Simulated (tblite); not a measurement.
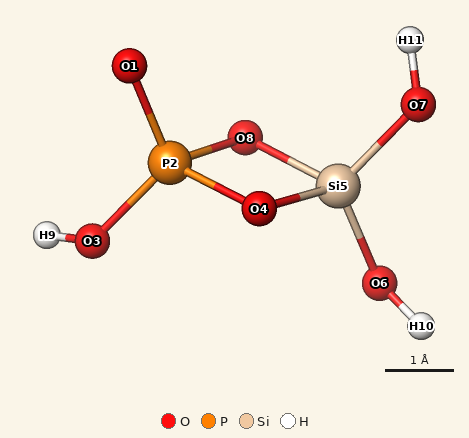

Figure 1. The input geometry (ball-and-stick view, seen at a tilt; atoms are numbered from 1 in the order of the input). Bond lengths as drawn: H–O 0.97 to 0.99 Å, O–P 1.70 to 1.78 Å and O–Si 1.74 to 1.80 Å.

# Geometry relaxation, with input and output: SiPH₃O₆ (part 1 of 2)

System: SiPH₃O₆, SMILES O=P1(O)O[Si](O)(O)O1.
Method: GFN2-xTB geometry optimisation, gas phase (tblite 0.8.0).

## The input
```
{"job": {"kind": "relax", "xc": "GFN2-xTB", "basis": "xTB"}, "charge": 0, "multiplicity": 1}
O     -2.103534    -0.664561     0.080668
P     -0.776901    -1.726544    -0.162214
O     -0.760711    -3.149383     0.770985
O      0.756797    -0.921074    -0.171039
Si     1.043031    -1.248919    -1.922264
O      2.375859    -2.338736    -2.201422
O      1.022772     0.235658    -2.884152
O     -0.555125    -2.057984    -1.898798
H     -1.402191    -3.904195     0.703001
H      3.319916    -2.149924    -2.082926
H      0.235065     0.700074    -3.208777
```

The first line tells a small driver script what to run in tblite; the rest is the geometry in Å.

Run on 1 CPU thread, shared host.

Command:
```bash
OMP_NUM_THREADS=1 python <driver script> task.json out
```

## Log
```
step      E/eV     max force
  0    -826.11605    7.916
  1    -827.82312    4.493
  2    -828.17288   13.697
  3    -828.96302    1.342
  4    -829.16540    1.350
  5    -829.40343    1.539
  6    -829.47580    1.185
  7    -829.55819    0.723
  8    -829.59578    0.831
  9    -829.65667    0.541
 10    -829.67623    0.408
 11    -829.68953    0.392
 12    -829.70513    0.554
 13    -829.71758    0.400
 14    -829.72359    0.157
 15    -829.72665    0.164
 16    -829.73073    0.274
 17    -829.73619    0.329
 18    -829.74143    0.249
 19    -829.74453    0.143
 20    -829.74637    0.121
 21    -829.74860    0.202
 22    -829.75200    0.234
 23    -829.75485    0.191
 24    -829.75662    0.114
 25    -829.75768    0.106
 26    -829.75917    0.146
 27    -829.76142    0.154
 28    -829.76411    0.147
 29    -829.76609    0.154
 30    -829.76817    0.169
 31    -829.77087    0.286
 32    -829.77496    0.264
 33    -829.77905    0.245
 34    -829.78263    0.103
 35    -829.78363    0.124
 36    -829.78475    0.107
 37    -829.78585    0.117
 38    -829.78707    0.085
 39    -829.78772    0.090
 40    -829.78795    0.090
 41    -829.78811    0.038
 42    -829.78822    0.039
 43    -829.78851    0.048
 44    -829.78877    0.053
 45    -829.78915    0.061
 46    -829.78952    0.068
 47    -829.78990    0.072
 48    -829.79027    0.077
 49    -829.79065    0.075
 50    -829.79105    0.062
 51    -829.79149    0.070
 52    -829.79194    0.077
 53    -829.79242    0.101
 54    -829.79296    0.081
 55    -829.79351    0.091
 56    -829.79388    0.049
 57    -829.79406    0.070
 58    -829.79424    0.042
 59    -829.79449    0.040
 60    -829.79474    0.039
 61    -829.79493    0.032
 62    -829.79503    0.025
 63    -829.79506    0.021
 64    -829.79509    0.017
 65    -829.79512    0.019
 66    -829.79527    0.020
 67    -829.79537    0.026
 68    -829.79548    0.025
 69    -829.79554    0.026
 70    -829.79558    0.016
 71    -829.79561    0.015
 72    -829.79565    0.016
 73    -829.79568    0.017
 74    -829.79572    0.016
 75    -829.79577    0.018
 76    -829.79582    0.021
 77    -829.79588    0.022
 78    -829.79593    0.020
 79    -829.79598    0.018
 80    -829.79601    0.010
 81    -829.79603    0.039
 82    -829.79605    0.023
 83    -829.79608    0.010
 84    -829.79609    0.011
 85    -829.79610    0.012
 86    -829.79611    0.008
 87    -829.79612    0.006
```

## Trajectory as extended XYZ (Å, eV, eV/Å), 30 frames, from step=0 to step=87
```
11
Properties=species:S:1:pos:R:3:forces:R:3 step=0 energy=-826.11605
O    -2.1035   -0.6646    0.0807    6.0220  -5.0630  -0.8770
P    -0.7769   -1.7265   -0.1622   -3.8010   3.9880  -0.7440
O    -0.7607   -3.1494    0.7710    0.1140   1.5080  -1.5420
O     0.7568   -0.9211   -0.1710   -1.9090  -2.2000  -1.5330
Si    1.0430   -1.2489   -1.9223   -0.5250   0.3880  -0.1680
O     2.3759   -2.3387   -2.2014   -2.3230   2.0230   0.5130
O     1.0228    0.2357   -2.8842    0.2030  -2.8170   1.5840
O    -0.5551   -2.0580   -1.8988    2.1180   0.9920   2.5920
H    -1.4022   -3.9042    0.7030    0.6460   1.5140  -0.3650
H     3.3199   -2.1499   -2.0829   -0.8140   0.2710   0.0070
H     0.2351    0.7001   -3.2088    0.2690  -0.6060   0.5330
11
Properties=species:S:1:pos:R:3:forces:R:3 step=3 energy=-828.96302
O    -1.9405   -0.8083    0.0624    0.6680  -0.5700  -0.2490
P    -0.7952   -1.6693   -0.2242   -0.1060  -0.6020   0.1410
O    -0.7603   -3.0598    0.6909    0.4170   0.8300  -0.8850
O     0.6709   -1.0031   -0.2274    0.6840   0.2460   0.5810
Si    1.0098   -1.2417   -1.9064   -0.2770  -0.0510   0.7090
O     2.2841   -2.2394   -2.1767   -0.4600   0.7250   0.2140
O     1.0135    0.1185   -2.8218   -0.2770  -0.5940   0.1860
O    -0.4802   -2.0162   -1.8002   -0.3390  -0.6810  -0.9220
H    -1.3706   -3.8240    0.6817    0.3460   1.2140  -0.4550
H     3.2544   -2.1367   -2.0841   -1.2710   0.2850  -0.0070
H     0.2692    0.6545   -3.1712    0.6150  -0.8030   0.6870
11
Properties=species:S:1:pos:R:3:forces:R:3 step=6 energy=-829.47580
O    -1.8977   -0.8522    0.0459   -0.1540   0.1290  -0.2700
P    -0.7654   -1.7018   -0.2602   -0.2810   0.5010  -0.0990
O    -0.7046   -2.9977    0.6164    1.1270  -0.3340   0.1540
O     0.6996   -1.0126   -0.1949   -0.0400  -0.0940   0.2110
Si    0.9653   -1.2432   -1.8363   -0.0710  -0.0450   0.0900
O     2.2114   -2.1761   -2.1586   -0.2760  -0.5780  -0.0880
O     1.0123    0.0385   -2.7905    0.3610   0.0400  -0.0730
O    -0.4854   -2.0638   -1.8416   -0.0740  -0.2060   0.0810
H    -1.3409   -3.7041    0.6343   -0.3340   0.2310  -0.3150
H     3.1542   -2.1025   -2.0814    0.0260   0.3460   0.1110
H     0.3061    0.5899   -3.1103   -0.2840   0.0100   0.1980
11
Properties=species:S:1:pos:R:3:forces:R:3 step=9 energy=-829.65667
O    -1.9147   -0.8497    0.0016   -0.0540  -0.2460  -0.0160
P    -0.7652   -1.6910   -0.2652    0.2010  -0.3510   0.3590
O    -0.5683   -3.0253    0.5850   -0.1840   0.3310  -0.3410
O     0.6969   -1.0200   -0.1660   -0.0300   0.2680  -0.3010
Si    0.9510   -1.2572   -1.8115    0.1420  -0.2090  -0.2430
O     2.1602   -2.2343   -2.1582    0.2560  -0.2960   0.1030
O     1.0431    0.0160   -2.7853   -0.1500   0.0830   0.0650
O    -0.4936   -2.0945   -1.8357    0.0730   0.2720   0.1720
H    -1.3430   -3.5865    0.5722   -0.0310   0.0870   0.0220
H     3.0933   -2.0382   -2.0657   -0.2550   0.1010  -0.0030
H     0.2952    0.5551   -3.0481    0.0320  -0.0400   0.1850
11
Properties=species:S:1:pos:R:3:forces:R:3 step=12 energy=-829.70513
O    -1.9252   -0.8792   -0.0081    0.0000  -0.2310   0.1720
P    -0.7490   -1.6932   -0.2473    0.0350   0.4440  -0.3300
O    -0.5488   -3.0233    0.5566   -0.0390  -0.1870   0.1470
O     0.6955   -0.9924   -0.1883    0.1620   0.2000  -0.0440
Si    0.9610   -1.2821   -1.8322   -0.0630  -0.0400   0.0150
O     2.1612   -2.2873   -2.1471   -0.0540  -0.0610   0.1130
O     1.0443    0.0152   -2.7758    0.0580  -0.0850   0.0250
O    -0.4899   -2.0783   -1.8198   -0.0740  -0.1000  -0.2620
H    -1.3486   -3.5454    0.5593   -0.0730  -0.0060   0.0620
H     3.0675   -2.0075   -2.0612    0.1070   0.0340  -0.0360
H     0.2869    0.5479   -3.0129   -0.0600   0.0320   0.1380
11
Properties=species:S:1:pos:R:3:forces:R:3 step=15 energy=-829.72665
O    -1.9338   -0.9120    0.0051   -0.0410   0.0470   0.0970
P    -0.7336   -1.6768   -0.2588   -0.0760  -0.1290  -0.0110
O    -0.5437   -3.0222    0.5457    0.0290   0.0080  -0.0290
O     0.7066   -0.9598   -0.2071   -0.1410  -0.0550  -0.0620
Si    0.9635   -1.2991   -1.8439    0.0140   0.0380  -0.0430
O     2.1621   -2.3142   -2.1281    0.0680   0.0550   0.0920
O     1.0462    0.0076   -2.7705    0.0370  -0.0040  -0.1040
O    -0.4936   -2.0765   -1.8359    0.0090  -0.0090  -0.0420
H    -1.3589   -3.5253    0.5595    0.0340   0.1010   0.0430
H     3.0587   -1.9919   -2.0640    0.0600  -0.0650  -0.0610
H     0.2815    0.5447   -2.9790    0.0080   0.0140   0.1190
11
Properties=species:S:1:pos:R:3:forces:R:3 step=18 energy=-829.74143
O    -1.9435   -0.9300    0.0367    0.0560  -0.0450  -0.1300
P    -0.7434   -1.6806   -0.2774   -0.0410  -0.1530   0.1650
O    -0.5313   -3.0230    0.5351    0.0540   0.1460  -0.1940
O     0.6853   -0.9487   -0.2318   -0.0930   0.0090   0.0080
Si    0.9652   -1.3023   -1.8572    0.0290  -0.0290  -0.0180
O     2.1726   -2.3176   -2.0933    0.0740   0.0190   0.0180
O     1.0558   -0.0007   -2.7911   -0.0750  -0.0050  -0.0670
O    -0.4965   -2.0806   -1.8608   -0.0370   0.0790   0.1330
H    -1.3623   -3.4927    0.5722   -0.0520  -0.0270   0.0930
H     3.0723   -1.9961   -2.0809    0.0080  -0.0420  -0.0490
H     0.2807    0.5466   -2.9284    0.0780   0.0490   0.0420
11
Properties=species:S:1:pos:R:3:forces:R:3 step=21 energy=-829.74860
O    -1.9493   -0.9431    0.0399   -0.0920   0.0000  -0.0700
P    -0.7483   -1.6869   -0.2787    0.0340   0.1440  -0.1070
O    -0.5245   -3.0240    0.5159   -0.0230  -0.1980   0.0330
O     0.6686   -0.9396   -0.2433    0.0880   0.0480   0.0640
Si    0.9672   -1.3068   -1.8651   -0.0440   0.0030   0.0770
O     2.1834   -2.3197   -2.0738   -0.0430   0.0180  -0.0020
O     1.0545   -0.0086   -2.8071   -0.0330  -0.0750  -0.0080
O    -0.5014   -2.0748   -1.8614   -0.0030  -0.0190  -0.0450
H    -1.3650   -3.4769    0.5906    0.0500   0.0090   0.0930
H     3.0833   -2.0015   -2.0951    0.0150  -0.0010  -0.0420
H     0.2863    0.5564   -2.8988    0.0520   0.0710   0.0080
11
Properties=species:S:1:pos:R:3:forces:R:3 step=24 energy=-829.75662
O    -1.9645   -0.9562    0.0249   -0.0480  -0.0100   0.0150
P    -0.7528   -1.6863   -0.2856   -0.0250  -0.0250  -0.0500
O    -0.5194   -3.0395    0.4905   -0.0030   0.0060   0.0510
O     0.6611   -0.9260   -0.2415   -0.0100  -0.0420  -0.0030
Si    0.9646   -1.3086   -1.8602    0.0380   0.0510   0.0000
O     2.1906   -2.3111   -2.0548   -0.0360  -0.0540  -0.0040
O     1.0431   -0.0299   -2.8276    0.0390   0.0020   0.0190
O    -0.5073   -2.0696   -1.8643    0.0960  -0.0300  -0.0550
H    -1.3634   -3.4672    0.6312    0.0080   0.0120   0.0660
H     3.0960   -2.0123   -2.1198   -0.0780   0.0420  -0.0290
H     0.3070    0.5810   -2.8699    0.0200   0.0490  -0.0090
11
Properties=species:S:1:pos:R:3:forces:R:3 step=27 energy=-829.76142
O    -1.9789   -0.9717    0.0199    0.0950  -0.0840  -0.0780
P    -0.7606   -1.6912   -0.3005   -0.0210  -0.1280   0.0720
O    -0.5150   -3.0448    0.4813   -0.0260   0.1460  -0.0410
O     0.6526   -0.9234   -0.2434   -0.0780  -0.0090  -0.0160
Si    0.9695   -1.3044   -1.8566    0.0170  -0.0190  -0.0260
O     2.1878   -2.3162   -2.0407    0.0230  -0.0280  -0.0200
O     1.0424   -0.0383   -2.8378    0.0530   0.1150   0.0200
O    -0.4962   -2.0737   -1.8776   -0.0510  -0.0100   0.0790
H    -1.3600   -3.4514    0.6660   -0.0220  -0.0110   0.0710
H     3.0868   -2.0095   -2.1406   -0.0350   0.0150  -0.0330
H     0.3266    0.5991   -2.8471    0.0430   0.0130  -0.0270
11
Properties=species:S:1:pos:R:3:forces:R:3 step=30 energy=-829.76817
O    -1.9940   -0.9966   -0.0060   -0.0470  -0.0080  -0.0400
P    -0.7713   -1.7094   -0.3153    0.0370   0.0460  -0.0180
O    -0.5216   -3.0472    0.4752    0.0350  -0.1170   0.0870
O     0.6356   -0.9251   -0.2422    0.0160   0.0390  -0.0420
Si    0.9763   -1.2959   -1.8518   -0.1150  -0.0310  -0.0360
O     2.1835   -2.3239   -2.0329   -0.0180   0.0820  -0.0150
O     1.0491   -0.0340   -2.8436    0.1260   0.0130   0.1110
O    -0.4831   -2.0811   -1.8827   -0.0880  -0.0550  -0.0250
H    -1.3538   -3.4417    0.7331   -0.0110   0.0510   0.0270
H     3.0710   -2.0052   -2.1758    0.0620  -0.0110  -0.0440
H     0.3634    0.6347   -2.8348    0.0040  -0.0090  -0.0070
11
Properties=species:S:1:pos:R:3:forces:R:3 step=33 energy=-829.77905
O    -2.0185   -1.0406   -0.0542   -0.1720   0.0440   0.0850
P    -0.7824   -1.7396   -0.3321   -0.0300   0.1260  -0.0160
O    -0.5238   -3.0608    0.4815   -0.0760  -0.1950   0.1270
O     0.6069   -0.9212   -0.2529    0.0320  -0.0240  -0.0540
Si    0.9641   -1.2925   -1.8566   -0.0360  -0.0190  -0.0350
O     2.1766   -2.3185   -2.0258    0.0760   0.1310  -0.0500
O     1.0885   -0.0134   -2.8248   -0.0390  -0.0480   0.1310
O    -0.4859   -2.1063   -1.8923    0.1210  -0.0200  -0.1130
H    -1.3459   -3.4104    0.8339    0.1280   0.1310  -0.0660
H     3.0533   -1.9995   -2.2369   -0.0590  -0.0490  -0.0110
H     0.4222    0.6771   -2.8166    0.0540  -0.0760   0.0020
11
Properties=species:S:1:pos:R:3:forces:R:3 step=36 energy=-829.78475
O    -2.0372   -1.0617   -0.0560    0.0200  -0.0470  -0.0040
P    -0.7910   -1.7458   -0.3410   -0.0380  -0.0040   0.0150
O    -0.5202   -3.0672    0.4821   -0.0940   0.0320  -0.0400
O     0.5918   -0.9188   -0.2662   -0.0240   0.0000   0.0410
Si    0.9588   -1.2969   -1.8636    0.0280  -0.0310   0.0490
O     2.1798   -2.3099   -2.0185    0.0710  -0.0210  -0.0470
O     1.1029   -0.0115   -2.8128   -0.0220   0.0370   0.0000
O    -0.4814   -2.1178   -1.9069   -0.0460  -0.0160   0.0560
H    -1.3412   -3.3807    0.8649    0.0730   0.0610  -0.0290
H     3.0483   -1.9993   -2.2628    0.0220   0.0000  -0.0270
H     0.4444    0.6841   -2.7960    0.0100  -0.0110  -0.0150
11
Properties=species:S:1:pos:R:3:forces:R:3 step=39 energy=-829.78772
O    -2.0639   -1.0932   -0.0700    0.0150   0.0040  -0.0040
P    -0.8065   -1.7565   -0.3531   -0.0090   0.0080  -0.0540
O    -0.5264   -3.0735    0.4670   -0.0590  -0.0540   0.0400
O     0.5692   -0.9157   -0.2689    0.0210   0.0180   0.0110
Si    0.9605   -1.3021   -1.8593    0.0070   0.0230   0.0480
O     2.1909   -2.3052   -2.0146    0.0270  -0.0090  -0.0170
O     1.1099   -0.0141   -2.8063    0.0200  -0.0070   0.0050
O    -0.4780   -2.1294   -1.9116   -0.0300  -0.0050   0.0110
H    -1.3278   -3.3423    0.9171    0.0400   0.0280  -0.0210
H     3.0471   -1.9994   -2.3054   -0.0060   0.0130  -0.0150
H     0.4800    0.7058   -2.7717   -0.0270  -0.0180  -0.0030
```

Run time: the GFN2-xTB geometry optimisation behind this (11 atoms in its input) took 1.6 s (wall time) on one thread of Arm Neoverse V1. The machine was shared, so the time is rough.
